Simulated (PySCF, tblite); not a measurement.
# C3H6Cl2: changes of charge

What do calculations give for the changes of charge of C3H6Cl2 (`C[C@@H](Cl)CCl`)?

Computed with tblite 0.8.0 and PySCF 2.14.0 and routines of our own; the level stands in each step. Atoms count from 0.

### Step 1. The starting structure

11 atoms, charge 0, multiplicity 1; geometry from: start built from the parent or by distance geometry.

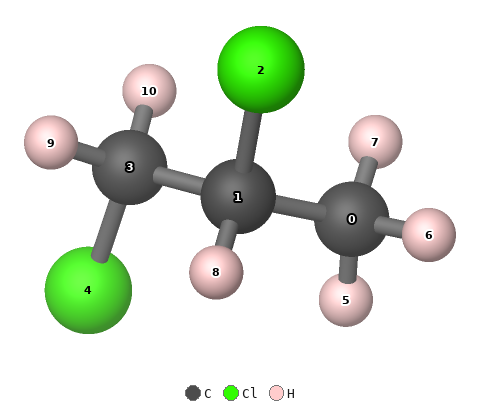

The starting geometry (carbon dark grey, chlorine green, hydrogen pink).

### Step 2. Relaxing the molecule with GFN2-xTB

The job: settings as JSON, then the geometry in Å.

```
{"job": {"kind": "relax", "xc": "GFN2-xTB", "basis": "xTB"}, "charge": 0, "multiplicity": 1}
C     -1.227700    -0.333000    -0.209400
C     -0.031600     0.591000    -0.181300
Cl    -0.352900     1.947800     0.948300
C      1.241200    -0.111900     0.303000
Cl     1.764200    -1.404500    -0.798000
H     -1.123700    -1.137600    -0.938200
H     -2.136300     0.238900    -0.515000
H     -1.431000    -0.771300     0.778400
H      0.155200     1.014100    -1.149100
H      2.068400     0.574600     0.416600
H      1.085000    -0.602700     1.292900
```

Command:

```bash
$ OMP_NUM_THREADS=1 python redox_run.py task.json out
```

One launch serves the whole session: the jobs run in the order shown.

The log of the run:

```text
step      E/eV     max force
  0    -505.70893    1.196
  1    -505.75498    0.330
  2    -505.76045    0.194
  3    -505.76378    0.168
  4    -505.76610    0.120
  5    -505.76729    0.119
  6    -505.76797    0.060
  7    -505.76842    0.072
  8    -505.76885    0.072
  9    -505.76919    0.052
 10    -505.76938    0.040
 11    -505.76950    0.039
 12    -505.76964    0.050
 13    -505.76984    0.067
 14    -505.77003    0.053
 15    -505.77016    0.026
 16    -505.77024    0.025
 17    -505.77032    0.037
 18    -505.77040    0.038
 19    -505.77045    0.018
 20    -505.77047    0.014
 21    -505.77049    0.015
 22    -505.77053    0.026
 23    -505.77056    0.026
 24    -505.77060    0.016
 25    -505.77062    0.014
 26    -505.77064    0.016
 27    -505.77067    0.023
 28    -505.77070    0.022
 29    -505.77073    0.013
 30    -505.77076    0.016
 31    -505.77079    0.018
 32    -505.77082    0.021
 33    -505.77086    0.020
 34    -505.77091    0.015
 35    -505.77094    0.017
 36    -505.77098    0.016
 37    -505.77101    0.020
 38    -505.77104    0.016
 39    -505.77106    0.011
 40    -505.77108    0.010
 41    -505.77109    0.006
```

Step by step: (not every step is listed)

| step | energy from step 0 (eV) | largest force (eV/Å) |
| --- | --- | --- |
| 0 | 0.0000 | 1.1957 |
| 1 | -0.0460 | 0.3298 |
| 2 | -0.0515 | 0.1941 |
| 3 | -0.0548 | 0.1680 |
| 4 | -0.0572 | 0.1200 |
| 5 | -0.0584 | 0.1185 |
| 6 | -0.0590 | 0.0604 |
| 7 | -0.0595 | 0.0717 |
| 8 | -0.0599 | 0.0718 |
| 10 | -0.0605 | 0.0399 |
| 12 | -0.0607 | 0.0502 |
| 14 | -0.0611 | 0.0526 |
| 16 | -0.0613 | 0.0248 |
| 18 | -0.0615 | 0.0377 |
| 20 | -0.0615 | 0.0136 |
| 22 | -0.0616 | 0.0264 |
| 24 | -0.0617 | 0.0162 |
| 26 | -0.0617 | 0.0157 |
| 28 | -0.0618 | 0.0220 |
| 30 | -0.0618 | 0.0163 |
| 32 | -0.0619 | 0.0210 |
| 34 | -0.0620 | 0.0153 |
| 36 | -0.0620 | 0.0159 |
| 37 | -0.0621 | 0.0196 |
| 38 | -0.0621 | 0.0162 |
| 39 | -0.0621 | 0.0107 |
| 40 | -0.0621 | 0.0102 |
| 41 | -0.0622 | 0.0065 |

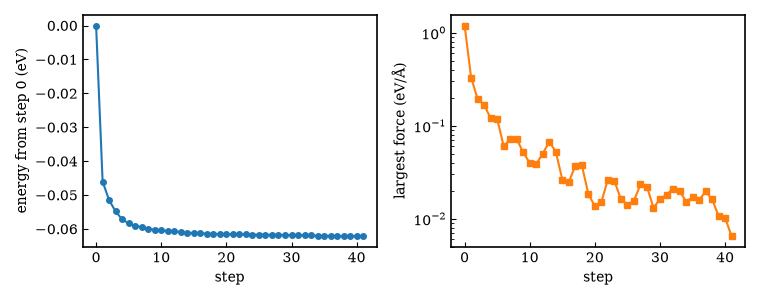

Energy and force, step by step.

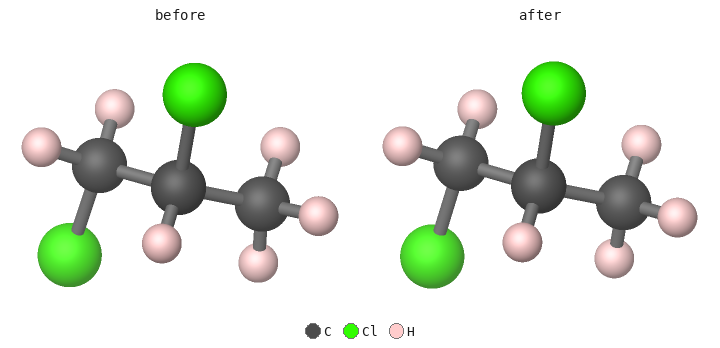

The geometry before (left) and after (right).

Close pairs (by a distance rule), those that changed most:

| bond | before (Å) | after (Å) | change (Å) |
| --- | --- | --- | --- |
| C0–H6 | 1.116 | 1.087 | -0.030 |
| C3–H10 | 1.116 | 1.090 | -0.026 |
| C1–H8 | 1.073 | 1.093 | +0.020 |
| C1–C3 | 1.533 | 1.519 | -0.014 |
| C0–H7 | 1.100 | 1.088 | -0.012 |
| C3–H9 | 1.081 | 1.090 | +0.009 |
| C3–Cl4 | 1.777 | 1.782 | +0.005 |
| C0–C1 | 1.512 | 1.516 | +0.005 |

The end geometry stands in the next job.

### Step 3. Infrared spectrum with GFN2-xTB

The job: settings as JSON, then the geometry in Å.

```
{"job": {"kind": "ir", "xc": "GFN2-xTB", "basis": "xTB"}, "charge": 0, "multiplicity": 1}
C     -1.240114    -0.331616    -0.204299
C     -0.026254     0.576576    -0.172173
Cl    -0.331329     1.943834     0.953517
C      1.228732    -0.122120     0.321870
Cl     1.728060    -1.374201    -0.843796
H     -1.052400    -1.159968    -0.883788
H     -2.113632     0.214815    -0.549702
H     -1.444434    -0.728666     0.787419
H      0.151540     1.026685    -1.152125
H      2.059603     0.577228     0.414324
H      1.051076    -0.617226     1.276825
```

The log of the run:

```text
mode    cm-1     km/mol
  1      92.3      5.75
  2     188.5      6.48
  3     217.9      0.45
  4     263.2      0.81
  5     329.1      0.40
  6     411.1      0.14
  7     675.9     17.12
  8     742.6      5.40
  9     873.8      1.48
 10     927.8      1.63
 11    1033.0      9.08
 12    1059.1      4.73
 13    1133.4      1.70
 14    1166.1     22.63
 15    1208.1     12.70
 16    1244.3      0.46
 17    1301.1      1.37
 18    1403.2     29.81
 19    1434.2      3.07
 20    1472.8      9.91
 21    1482.9      4.65
 22    2947.5      3.77
 23    2985.6      2.82
 24    2988.5      1.49
 25    3037.8     15.31
 26    3042.3      7.35
 27    3052.3      9.41
ZPE 219.600  H(298)-E 238.731  G(298)-E 138.620 kJ/mol  S 335.77 J/(mol K)
```

The strongest bands and the atoms that carry them (share of the mass-weighted mode):

| cm⁻¹ | km/mol | atoms |
| --- | --- | --- |
| 676 | 17.1 | C1 48 %, Cl2 18 %, C3 11 % |
| 1033 | 9.1 | H5 33 %, H8 18 %, C0 14 %, H7 11 % |
| 1166 | 22.6 | H10 32 %, H8 24 %, C1 22 % |
| 1208 | 12.7 | H8 41 %, H9 28 % |
| 1403 | 29.8 | H5 29 %, H7 25 %, H6 25 %, C0 19 % |
| 1473 | 9.9 | H5 50 %, H7 26 %, H6 19 % |
| 3038 | 15.3 | H5 92 % |
| 3052 | 9.4 | H6 93 % |

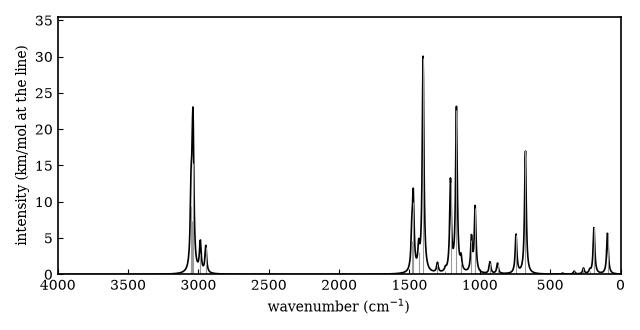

The infrared spectrum from these modes, unscaled. Lines are broadened to a width of 14 cm⁻¹ (Lorentzian).

### Step 4. Relaxing the molecule at PBE0-D3(BJ)/ma-def2-SVP

Settings changed since step 3:

```diff
@@ -1,2 +1,2 @@
-{"job": {"kind": "ir", "xc": "GFN2-xTB", "basis": "xTB"}, "charge": 0, "multiplicity": 1}
+{"job": {"xc": "PBE0", "basis": "ma-def2-SVP", "d3": "d3bj", "grid": 1, "kind": "geom"}, "charge": 0, "multiplicity": 1}
 C     -1.240114    -0.331616    -0.204299
```

The log of the run:

```text
step   0  E = -1037.54085374  max force = 0.008687
step   1  E = -1037.54153350  max force = 0.001973
step   2  E = -1037.54155460  max force = 0.000121
step   3  E = -1037.54155704  max force = 0.000071
optimisation converged
```

Wall time 20 s (1 thread of Arm Neoverse V1, shared host); peak memory 0.54 GiB.

Along the way:

| step | energy from step 0 (eV) | largest force component (eV/Å) |
| --- | --- | --- |
| 0 | 0.0000 | 0.4467 |
| 1 | -0.0185 | 0.1015 |
| 2 | -0.0191 | 0.0062 |
| 3 | -0.0191 | 0.0037 |

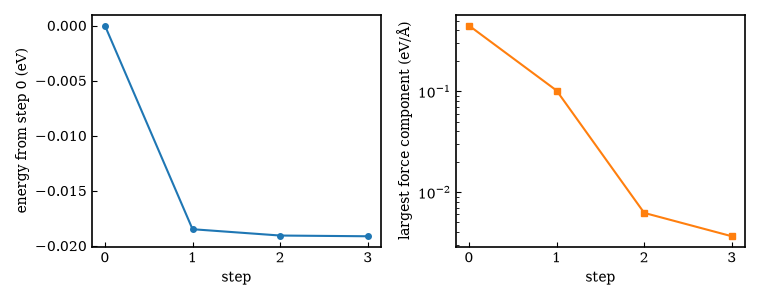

Energy and largest force along the relaxation.

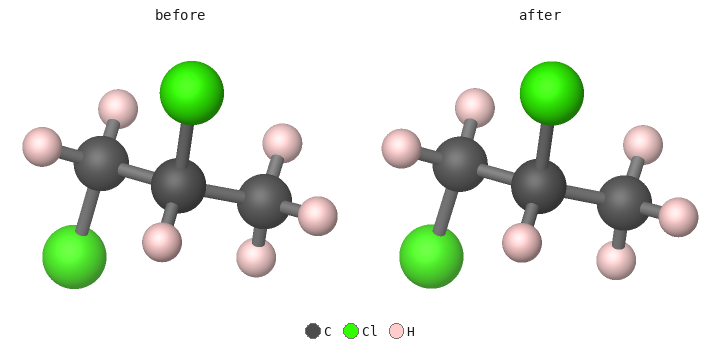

Before and after, at one scale.

Close pairs (by a distance rule), those that changed most:

| bond | before (Å) | after (Å) | change (Å) |
| --- | --- | --- | --- |
| C1–Cl2 | 1.797 | 1.810 | +0.013 |
| C0–H7 | 1.088 | 1.100 | +0.013 |
| C0–H5 | 1.088 | 1.100 | +0.013 |
| C0–H6 | 1.087 | 1.098 | +0.012 |
| C3–Cl4 | 1.782 | 1.792 | +0.010 |
| C3–H10 | 1.090 | 1.099 | +0.008 |
| C3–H9 | 1.090 | 1.097 | +0.007 |
| C1–H8 | 1.093 | 1.100 | +0.007 |

The next job starts from the end point, and lists it.

| at the end point | value |
| --- | --- |
| point group (found at 0.08 Å tolerance) | C1 |
| rotational constants (GHz, main isotopes) | 6.836, 1.465, 1.260 |
| dipole moment (D) | 0.58 |

### Step 5. Harmonic vibrations (C3H6Cl2): PBE0-D3(BJ)/ma-def2-SVP

The job: settings as JSON, then the geometry in Å.

```
{"job": {"xc": "PBE0", "basis": "ma-def2-SVP", "d3": "d3bj", "grid": 2, "kind": "hessian"}, "charge": 0, "multiplicity": 1}
C     -1.246117    -0.344409    -0.210944
C     -0.035912     0.558669    -0.165756
Cl    -0.338771     1.942376     0.961069
C      1.238615    -0.106597     0.319479
Cl     1.767433    -1.380812    -0.823966
H     -1.060172    -1.173257    -0.910257
H     -2.131318     0.208983    -0.552383
H     -1.458989    -0.765368     0.783131
H      0.144602     1.023412    -1.145912
H      2.057618     0.619565     0.391263
H      1.089121    -0.583006     1.298202
```

The log of the run:

```text
coarse grid: 10232 points
cycle   1  E = -1037.4098951947  dE =  2.906e-01  |g| = 2.909e-01  |ddm| = 3.575e+00
cycle   2  E = -1037.4049566283  dE =  4.939e-03  |g| = 3.380e-01  |ddm| = 1.075e+00
cycle   3  E = -1037.4333352960  dE = -2.838e-02  |g| = 4.884e-02  |ddm| = 5.848e-01
cycle   4  E = -1037.4338768982  dE = -5.416e-04  |g| = 1.889e-02  |ddm| = 8.810e-02
cycle   5  E = -1037.4339666621  dE = -8.976e-05  |g| = 4.228e-03  |ddm| = 3.317e-02
cycle   6  E = -1037.4339713365  dE = -4.674e-06  |g| = 6.235e-04  |ddm| = 1.031e-02
final grid: 89352 points
cycle   7  E = -1037.5415616504  dE = -1.869e-05  |g| = 6.007e-03  |ddm| = 4.249e-02
cycle   8  E = -1037.5415562492  dE =  5.401e-06  |g| = 7.546e-03  |ddm| = 1.565e-02
cycle   9  E = -1037.5415711155  dE = -1.487e-05  |g| = 9.231e-04  |ddm| = 1.140e-02
cycle  10  E = -1037.5415713356  dE = -2.202e-07  |g| = 1.221e-04  |ddm| = 2.009e-03
cycle  11  E = -1037.5415713390  dE = -3.410e-09  |g| = 3.465e-05  |ddm| = 2.139e-04
cycle  12  E = -1037.5415713393  dE = -2.965e-10  |g| = 7.072e-06  |ddm| = 6.320e-05
cycle  13  E = -1037.5415713394  dE = -1.319e-11  |g| = 1.596e-06  |ddm| = 1.666e-05
converged SCF energy = -1037.5415713394

mode    cm-1
  1     113.9
  2     206.3
  3     255.5
  4     285.5
  5     355.4
  6     413.9
  7     692.9
  8     766.5
  9     879.0
 10     923.8
 11    1026.2
 12    1081.1
 13    1164.0
 14    1202.9
 15    1248.2
 16    1297.5
 17    1364.8
 18    1402.0
 19    1452.5
 20    1462.6
 21    1470.7
 22    3068.1
 23    3117.9
 24    3130.3
 25    3169.1
 26    3181.6
 27    3201.0
ZPE 226.889  H(298)-E 245.455  G(298)-E 146.538 kJ/mol  S 331.77 J/(mol K)
```

Run time: 3.5 min. Hardware: 1 thread of Arm Neoverse V1, shared host; peak memory 1.8 GiB.

Zero-point energy 226.89 kJ/mol (xTB gave 219.60).

### Step 6. Single point (C₃H₆Cl₂): wB97X-D3(BJ)/ma-def2-TZVP

Geometry: PBE0-D3(BJ)/ma-def2-SVP.

Settings changed since step 5:

```diff
@@ -1,2 +1,2 @@
-{"job": {"xc": "PBE0", "basis": "ma-def2-SVP", "d3": "d3bj", "grid": 2, "kind": "hessian"}, "charge": 0, "multiplicity": 1}
+{"job": {"kind": "sp", "xc": "wB97X", "basis": "ma-def2-TZVP", "d3": "d3bj", "grid": 2}, "charge": 0, "multiplicity": 1}
 C     -1.246117    -0.344409    -0.210944
```

The log of the run:

```text
coarse grid: 10232 points
cycle   1  E = -1038.4520917014  dE =  5.177e-01  |g| = 4.497e-01  |ddm| = 2.242e+00
cycle   2  E = -1038.4660195613  dE = -1.393e-02  |g| = 4.507e-01  |ddm| = 7.619e-01
cycle   3  E = -1038.5116789542  dE = -4.566e-02  |g| = 2.997e-02  |ddm| = 3.383e-01
cycle   4  E = -1038.5120788872  dE = -3.999e-04  |g| = 1.177e-02  |ddm| = 6.648e-02
cycle   5  E = -1038.5121343824  dE = -5.550e-05  |g| = 4.432e-03  |ddm| = 2.737e-02
cycle   6  E = -1038.5121423131  dE = -7.931e-06  |g| = 1.283e-03  |ddm| = 1.013e-02
final grid: 89352 points
cycle   7  E = -1038.4958204393  dE = -4.645e-05  |g| = 6.463e-03  |ddm| = 3.704e-02
cycle   8  E = -1038.4958231660  dE = -2.727e-06  |g| = 3.045e-03  |ddm| = 6.633e-03
cycle   9  E = -1038.4958241720  dE = -1.006e-06  |g| = 3.201e-04  |ddm| = 2.350e-03
cycle  10  E = -1038.4958241992  dE = -2.722e-08  |g| = 1.444e-04  |ddm| = 5.269e-04
cycle  11  E = -1038.4958242054  dE = -6.180e-09  |g| = 3.127e-05  |ddm| = 2.378e-04
converged SCF energy = -1038.4958242054
```

It took 15 s on 1 thread of Arm Neoverse V1, shared host; peak memory 0.73 GiB.

Orbitals, density, ELF and potential are computed afterwards from the orbital file.

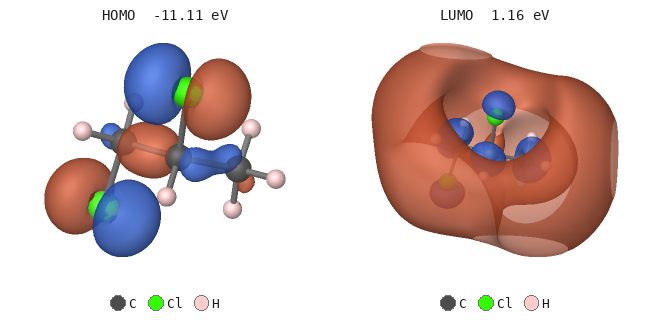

wB97X/ma-def2-TZVP orbitals near the gap, drawn at the value that encloses 70 % of each; the two colours are the two signs. The LUMO is diffuse and is cut off by the edge of the grid.

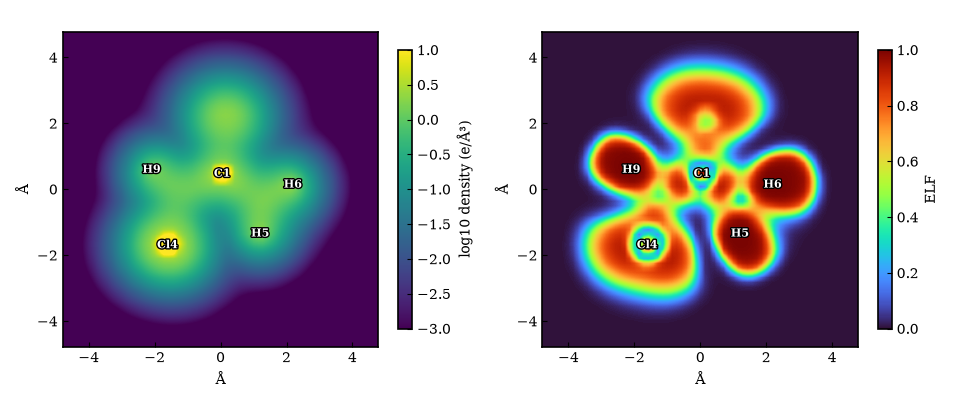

Density (left) and ELF (right) in a plane through or near 5 of the atoms.

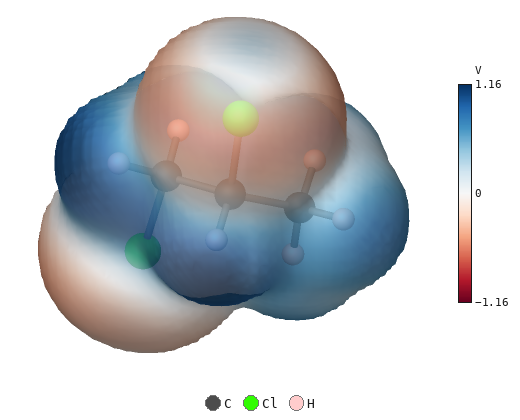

Electrostatic potential on the surface of density 0.002 e/bohr³; red is low, blue high. It runs from -0.50 V near Cl2 to 1.16 V near H10.

### Step 7. Single point (C3H6Cl2+ (doublet)): wB97X-D3(BJ)/ma-def2-TZVP

Geometry: PBE0-D3(BJ)/ma-def2-SVP, that of another charge or spin state.

Settings changed since step 6:

```diff
@@ -1,2 +1,2 @@
-{"job": {"kind": "sp", "xc": "wB97X", "basis": "ma-def2-TZVP", "d3": "d3bj", "grid": 2}, "charge": 0, "multiplicity": 1}
+{"job": {"kind": "sp", "xc": "wB97X", "basis": "ma-def2-TZVP", "d3": "d3bj", "grid": 2}, "charge": 1, "multiplicity": 2}
 C     -1.246117    -0.344409    -0.210944
```

The log of the run:

```text
final grid: 89352 points
cycle   1  E = -1038.0843067897  dE = -4.752e-10  |g| = 9.743e-06  |ddm| = 3.009e-05
converged SCF energy = -1038.0843067897
```

Run time: 2.6 min. Hardware: 1 thread of Arm Neoverse V1, shared host; peak memory 0.82 GiB.

[end of part 1 of 3]
